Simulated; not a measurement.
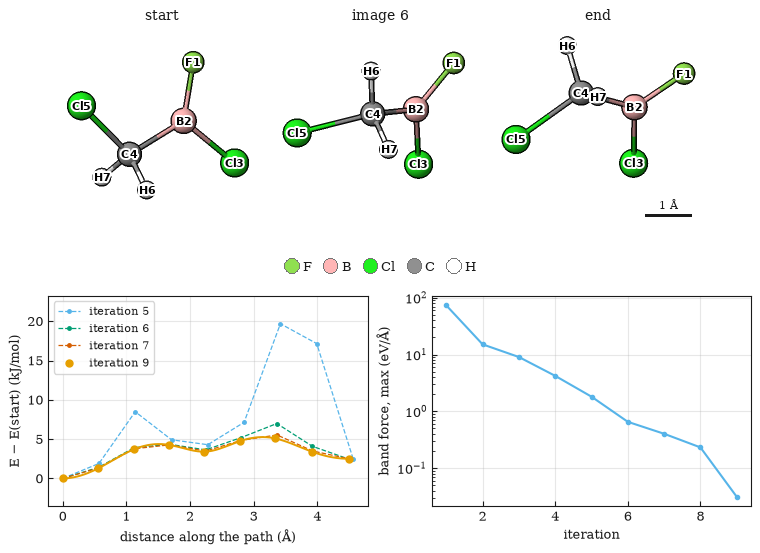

A search for the minimum-energy path of CH₂BCl₂F by the nudged elastic band. Images are numbered from 0 (start) to 8 (end). The plot follows the band through its iterations. A ball-and-stick model, seen at a tilt.

Level of theory: RKS PBE0-D4/cc-pVDZ. Set-up: 7 movable images; climbing image; force threshold 0.2 eV/Å; iteration limit 60; starting path through a guess of the saddle point.

> How did the profile develop, and is the result final?

The run is converged, with reservations. The band converged in 9 iterations. The largest component of the band force went from 73 to 0.031 eV/Å. The climbing image converged on the top of the path. Its curvatures weren't checked. So low a barrier is close to what the force threshold can resolve. The force threshold is loose. The first iteration put the highest image at 2026.54 kJ/mol. The highest point, image 6, lies 5.10 kJ/mol above the start and 2.59 kJ/mol above the end; the end is at +2.51 kJ/mol relative to the start. The profile has 2 maxima (images 3, 6) with a dip at image 4 (+3.41 kJ/mol), so the process runs in steps.

The PBE0-D4/cc-pVDZ path search behind this (7 atoms in its input) took 3.2 min on one thread of AMD EPYC 7R13 (Zen 3). The command was `dft run input.yaml --threads 1 --pin off --max-ram 2048MiB --backend cpu --events-out ev --progress --plain --runs-dir out`. The host was shared, and the program was a development build.
